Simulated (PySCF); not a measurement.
## Run report: C5H12P (charge +1), NMR shielding calculation

C5H12P, charge +1, computed with GIAO PBE0/pcSseg-1 NMR shielding, non-relativistic, gas phase (PySCF 2.14.0).

The geometry comes from this level: GFN2-xTB. Figures and captions count atoms from 1; the log counts them from 0 in places.

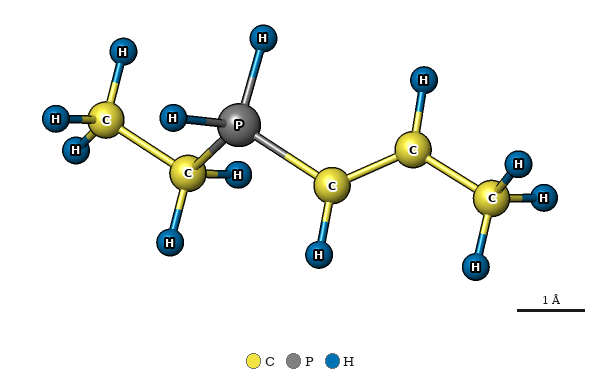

Fig. 1: The structure as given in the input (ball-and-stick view, seen at a tilt). Bond lengths as drawn: C–C 1.34 to 1.53 Å, C–H 1.08 to 1.10 Å, C–P 1.78 to 1.82 Å and H–P 1.38 Å.

Input file:
```
{"job": {"kind": "nmr", "xc": "PBE0", "basis": "pcSseg-1"}, "charge": 1, "multiplicity": 1}
C      3.481251     0.011435    -0.036425
C      2.079541     0.206497    -0.446871
C      1.058608     0.366539     0.403752
P     -0.622925     0.588762    -0.121908
C     -1.783078    -0.641611     0.539694
C     -3.212564    -0.336226     0.095752
H      3.602532     0.040947     1.042548
H      3.842868    -0.945195    -0.414844
H      4.107194     0.777925    -0.493841
H      1.896464     0.215443    -1.515360
H      1.210403     0.360602     1.477393
H     -0.686666     0.585314    -1.496282
H     -1.092014     1.834132     0.241070
H     -1.700052    -0.628748     1.632236
H     -1.462426    -1.629996     0.194178
H     -3.531459     0.645084     0.442043
H     -3.305932    -0.368446    -0.987825
H     -3.890504    -1.076141     0.513068
```

The first line tells a small driver script what to run in PySCF; the rest is the geometry in Å.

Run on 1 CPU thread, shared host.

Run as:
```bash
OMP_NUM_THREADS=1 python <driver script> task.json out
```

The program's output:
```
coarse grid: 14496 points
cycle   1  E = -538.3419346766  dE =  7.770e-01  |g| = 4.171e-01  |ddm| = 3.592e+00
cycle   2  E = -538.3350102500  dE =  6.924e-03  |g| = 4.524e-01  |ddm| = 9.153e-01
cycle   3  E = -538.3884057677  dE = -5.340e-02  |g| = 5.845e-02  |ddm| = 4.809e-01
cycle   4  E = -538.3889316015  dE = -5.258e-04  |g| = 3.626e-02  |ddm| = 6.443e-02
cycle   5  E = -538.3892550106  dE = -3.234e-04  |g| = 4.898e-03  |ddm| = 3.109e-02
cycle   6  E = -538.3892615839  dE = -6.573e-06  |g| = 1.394e-03  |ddm| = 6.819e-03
final grid: 132432 points
cycle   7  E = -538.4258867000  dE = -3.127e-05  |g| = 9.051e-03  |ddm| = 2.611e-02
cycle   8  E = -538.4258811548  dE =  5.545e-06  |g| = 1.022e-02  |ddm| = 1.531e-02
cycle   9  E = -538.4259080866  dE = -2.693e-05  |g| = 5.124e-04  |ddm| = 8.350e-03
cycle  10  E = -538.4259081381  dE = -5.150e-08  |g| = 2.582e-04  |ddm| = 6.381e-04
cycle  11  E = -538.4259081541  dE = -1.591e-08  |g| = 7.181e-05  |ddm| = 2.445e-04
cycle  12  E = -538.4259081553  dE = -1.274e-09  |g| = 1.653e-05  |ddm| = 7.282e-05
cycle  13  E = -538.4259081554  dE = -6.730e-11  |g| = 3.680e-06  |ddm| = 1.570e-05
```

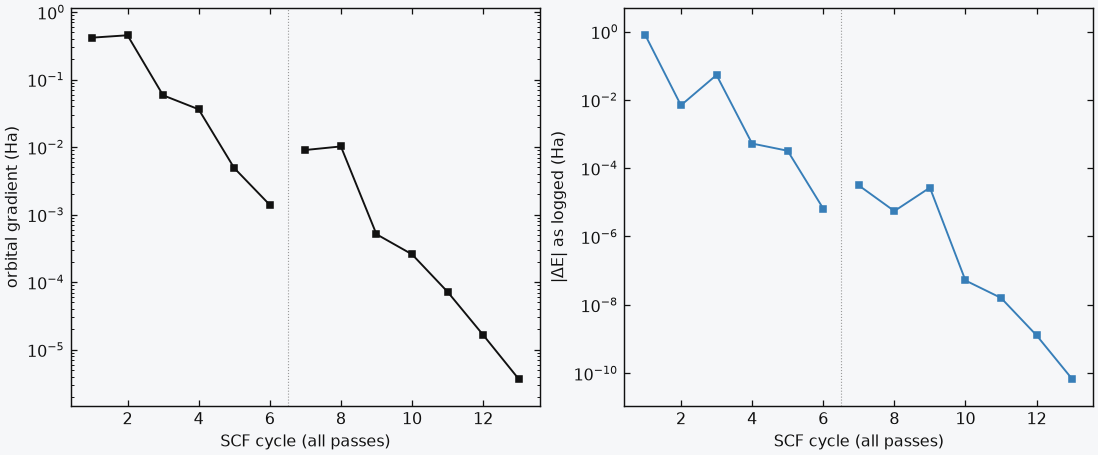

Fig. 2: Convergence of the self-consistent field: orbital gradient and size of the energy change against the SCF cycle. The dotted line marks the change from a coarse to the final integration grid. The first 6 cycles use a coarse grid, the final grid takes over at cycle 7, and the field converges after 13 cycles in all.

```
converged SCF energy = -538.4259081554

GIAO shielding tensors (ppm)
atom      isotropic    diamagn.    paramagn.     s11        s22        s33       span
  0 C      159.114     246.856     -87.743    137.527    157.597    182.218     44.691
  1 C        5.965     258.492    -252.527   -126.803    -12.993    157.692    284.495
  2 C       86.120     267.636    -181.516    -11.515    115.946    153.929    165.444
  3 P      359.529     971.748    -612.219    293.041    344.645    440.902    147.861
  4 C      168.008     258.134     -90.126    150.234    168.675    185.114     34.880
  5 C      177.056     245.335     -68.280    169.016    171.950    190.202     21.186
  6 H       29.142      28.017       1.125     25.276     28.756     33.393      8.117
  7 H       28.975      26.438       2.537     25.485     26.488     34.952      9.467
  8 H       28.956      25.166       3.790     25.370     26.411     35.086      9.716
  9 H       24.074      33.452      -9.378     20.090     23.023     29.108      9.018
 10 H       25.925      34.427      -8.502     22.662     26.504     28.609      5.947
 11 H       26.077      31.895      -5.817     22.273     24.986     30.972      8.700
 12 H       25.761      30.809      -5.048     21.359     24.477     31.446     10.087
 13 H       29.027      32.298      -3.271     23.775     28.098     35.210     11.435
 14 H       29.187      33.159      -3.972     24.232     28.067     35.260     11.028
 15 H       30.361      27.414       2.947     25.618     28.402     37.063     11.444
 16 H       30.362      27.924       2.438     25.462     28.544     37.081     11.619
 17 H       29.392      25.301       4.092     24.274     26.260     37.643     13.369
```

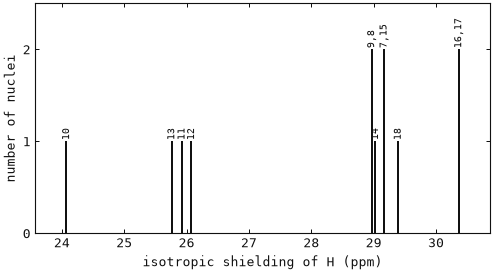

Fig. 3: Isotropic shieldings of the hydrogen nuclei in this fixed geometry, labelled by atom number; shielding grows to the right, so chemical shift grows to the left. The least shielded is H10 (24.1 ppm), the most shielded H17 (30.4 ppm).

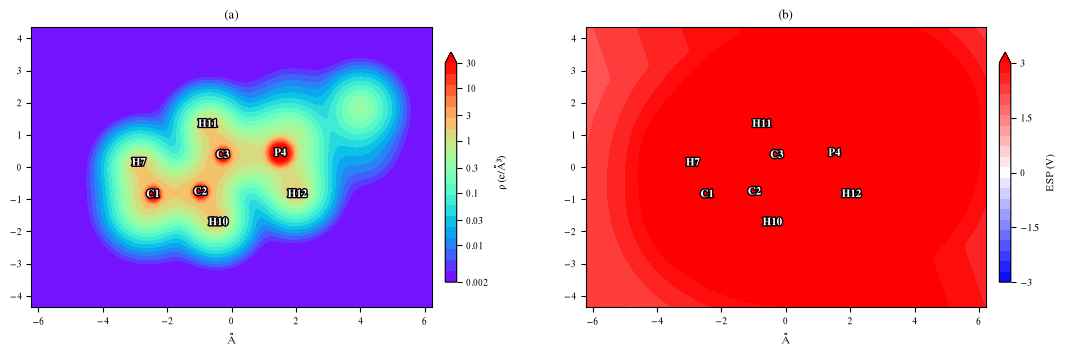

Fig. 4: (a) total electron density; (b) electrostatic potential on the plane of atoms C2, C1 and H7. Atoms in the plane: C, P and H. C–H (1.08 Å): ρ at the midpoint is about 2.1 e/Å³. The potential has no marked negative region in this plane.

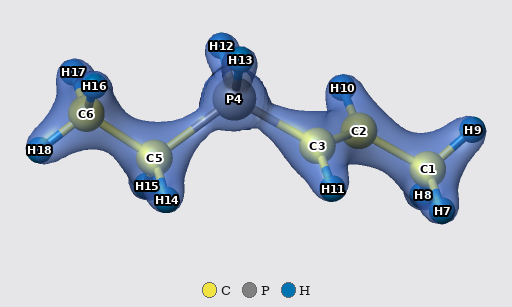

Fig. 5: Isosurface of the total electron density at 1 e/Å³ (blue), seen at a tilt. At this value the surface is in one piece. On the grid the lowest density along these lines, outside the cores, is 2.2 e/Å³ (C–C, 1.34 Å), 1.2 e/Å³ (C–P, 1.78 Å), 1.9 e/Å³ (C–H, 1.08 Å) and 1.8 e/Å³ (C–C, 1.47 Å).

Key numbers:

| quantity | value |
| --- | --- |
| outcome | converged |
| total energy | −538.425908 hartree |
| HOMO | −12.54 eV |
| LUMO | −5.34 eV |
| isotropic shielding, C | 6.0 to 177.1 ppm |
| isotropic shielding, P | 359.5 ppm |
| isotropic shielding, H | 24.1 to 30.4 ppm |
| wall time | 26 s |
| peak memory | 0.76 GiB |

Hardware used: one thread of Arm Neoverse V2. The machine was shared with other jobs.
